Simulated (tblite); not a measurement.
# C2H14N2Si3: the cost of one run

The runs use tblite 0.8.0 and PySCF 2.14.0, with density-fitted response routines of our own; the level of theory stands in each step. All values are computed, except where a source is named. Atoms are numbered from 0 throughout.

### Step 1. Starting geometry

21 atoms, charge 0, multiplicity 1; geometry from: force field or distance geometry start.

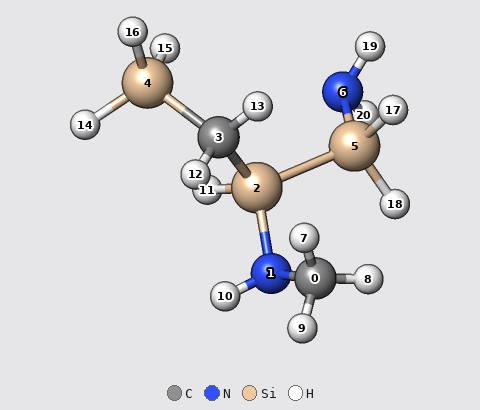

The starting geometry (carbon grey, nitrogen blue, silicon light orange, hydrogen white), atoms numbered.

### Step 2. Relaxing the molecule with GFN2-xTB

The job: settings as JSON, then the geometry in Å.

```
{"job": {"kind": "relax", "xc": "GFN2-xTB", "basis": "xTB"}, "charge": 0, "multiplicity": 1}
C     -0.773400    -2.613800     0.036500
N     -0.565700    -1.714400    -1.102900
Si    -0.051400    -0.089400    -0.589300
C     -1.291500     0.683500     0.562800
Si    -1.615400     2.464200     0.118000
Si     1.972200    -0.267500     0.286000
N      3.023600     1.123400    -0.177700
H     -1.250900    -2.091100     0.896400
H      0.188200    -3.085000     0.278500
H     -1.498100    -3.390000    -0.326700
H     -1.471000    -1.651500    -1.614600
H      0.011200     0.741400    -1.813400
H     -2.263400     0.137600     0.416200
H     -0.989800     0.577600     1.640800
H     -2.561700     2.527700    -1.024200
H     -0.368400     3.186900    -0.180100
H     -2.284700     3.108600     1.250800
H      1.955600    -0.435700     1.746600
H      2.595300    -1.453100    -0.327100
H      3.459700     1.470800     0.727800
H      3.770600     0.786800    -0.804900
```

The run is started by

```
$ OMP_NUM_THREADS=1 python probes_run.py task.json out
```

One launch serves the whole session: the jobs run in the order shown.

**Question.** How long does this first job take on 1 thread of Arm Neoverse V2, shared host, and how much memory does it need?

About 1.6 s, with a peak of 0.18 GiB.
